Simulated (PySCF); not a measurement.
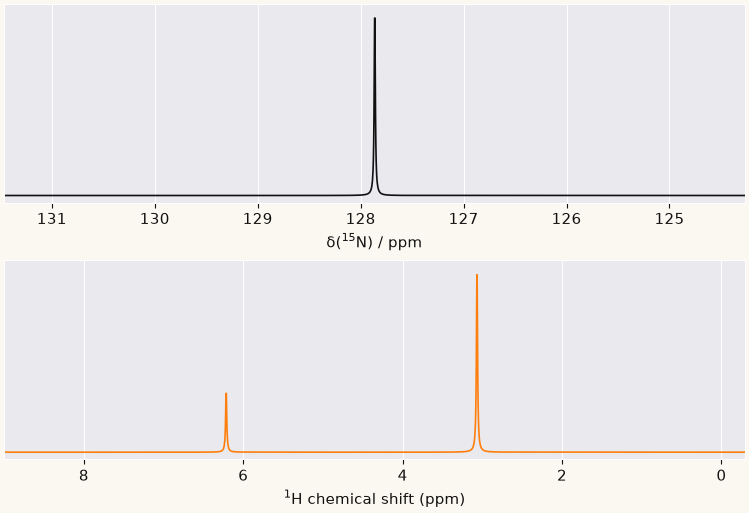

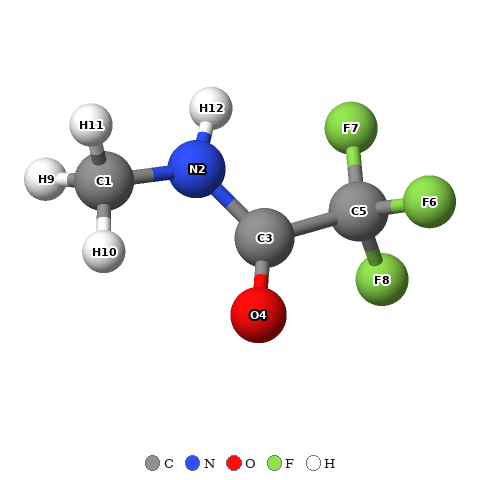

Spectrum and numbered structure of C₃H₄F₃NO (CF3C(O)NHCH3), SMILES CNC(=O)C(F)(F)F. GIAO shifts, WP04/pcSseg-1 (IEF-PCM chloroform) in PySCF 2.14.0, at a PBE0-D3(BJ)/def2-SVP geometry (no frequency check), against NH₃ for ¹⁵N and TMS for ¹H computed at the same level (¹⁵N: a single molecule, while the usual scales start at liquid NH₃ or nitromethane; multiply bonded nitrogen can come out tens of ppm too deshielded). fully decoupled, line heights follow the number of nuclei, widths are arbitrary (no quadrupolar broadening); values of one conformer, averaged over methyl-type rotors and exact or near symmetry; other conformers aren't averaged in. Protons on N, O or S are those of the isolated molecule, without hydrogen bonds to neighbours or exchange.

**Where does the ¹⁵N line lie?**

At 127.9 ppm (N2).

**Assign the ¹H signals to the numbered atoms.**

```
δ (ppm)  nuclei         atoms
   6.21       1           H12
   3.07       3  H9, H10, H11
```

Run time: the WP04/pcSseg-1 NMR shielding run behind this (12 atoms in its input) took 25 s on one thread (processor not recorded).
